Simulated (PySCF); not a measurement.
# C5H10F2OSi (SMILES FC(F)O[C@H]1CC[SiH2]C1): what the fields show

```xyz
19

F     2.0202    0.6693    1.4943
C     1.9216    1.1875    0.2441
F     2.4750    2.4015    0.2819
O     0.6349    1.3255   -0.1258
C     0.0105    0.2090   -0.7675
C    -0.1834   -0.9564    0.2070
C    -1.1344   -0.5086    1.3277
Si   -2.3226    0.6980    0.4587
C    -1.3647    0.7133   -1.1884
H     2.5024    0.5349   -0.4371
H     0.6347   -0.0893   -1.6322
H     0.7799   -1.3192    0.5981
H    -0.6241   -1.7884   -0.3681
H    -1.6356   -1.3592    1.8114
H    -0.5709    0.0287    2.1056
H    -3.7115    0.1655    0.2959
H    -2.4082    2.0334    1.1197
H    -1.2912    1.6876   -1.6914
H    -1.8202   -0.0020   -1.8913
```

Geometry: PBE0-D3(BJ)/def2-SVP.

These are results of PySCF 2.14.0, PBE0/pcSseg-1, SCF density, gas phase, non-relativistic, not measurements.

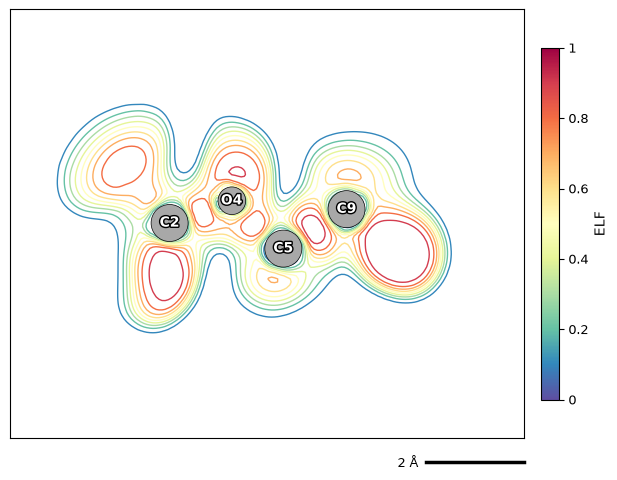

Figure 1. Electron localisation function on the plane of atoms C2, O4 and C5. Grey discs cover the atomic cores.

Question: What do the fields say about this system?

Answer: The section cuts through C and O sites.
C–O (1.35 Å): the ELF peaks at about 0.90 between the atoms; a polar covalent bond.
C–C (1.52 Å): the ELF peaks at about 0.95 between the atoms; a shared electron pair.
C–O (1.43 Å): the ELF peaks at about 0.90 between the atoms (a shared but strongly polarised pair).
The ELF also peaks beside O4 and F3, away from the bonds: lone-pair regions.

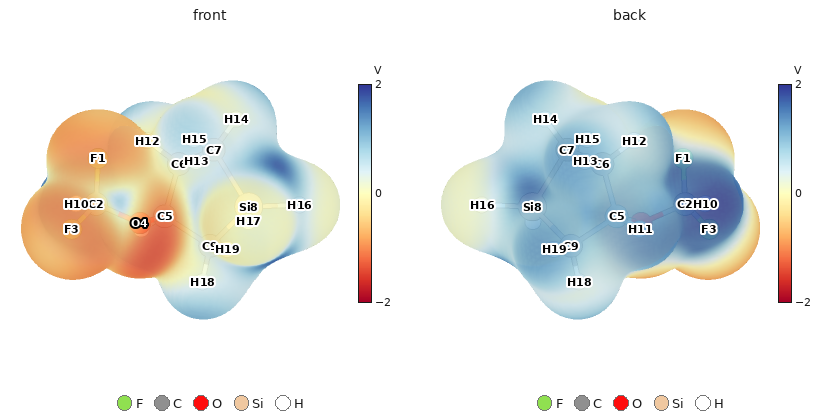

Figure 2. The molecular electrostatic potential painted on the density surface at 0.004 e/bohr³, seen from the front and from behind; the colour scale runs from red (negative) to blue (positive).

Question: Which sites attract a positive test charge, and which a negative one?

Answer: A positive charge is drawn to the negative regions and a negative charge to the positive ones. The most negative region (about −1.3 V, or −30 kcal/mol for a unit charge) lies over O4, the most positive (about +1.8 V, or +42 kcal/mol for a unit charge) over H10. O4 is a likely acceptor of a hydrogen bond.

Question: What dipole moment does the calculation give?

Answer: Its dipole moment is 3.02 D.

The PBE0/pcSseg-1 NMR shielding run behind this (19 atoms in its input) took 87 s of wall time on one thread of Arm Neoverse N1, with a peak memory of 0.97 GiB. The host was shared with other jobs, which can slow a run.
